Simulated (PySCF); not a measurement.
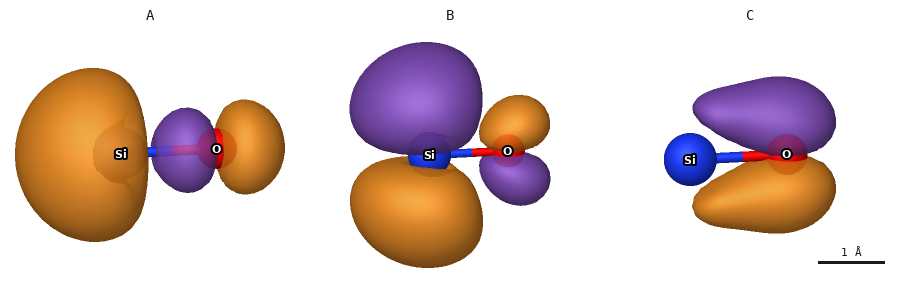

Figure. SiO (charge +1, doublet). Three frontier α-spin orbitals, each drawn at the value that holds 80 % of its norm (orange and purple are the two phases), in no order; of a degenerate pair one member is drawn.

Theory: PBE0/6-311G(d,p), non-relativistic, at a bond length of 1.529 Å (PySCF).

### Label each orbital by symmetry, say whether it is occupied, and order them by energy.

Orbital A: σ, occupied in this spin, −18.32 eV; mainly on Si (70 %).
Orbital C: π, occupied in this spin, −18.17 eV; mainly on O (85 %).
Orbital B: π, empty in this spin, −9.88 eV; mainly on Si (90 %).
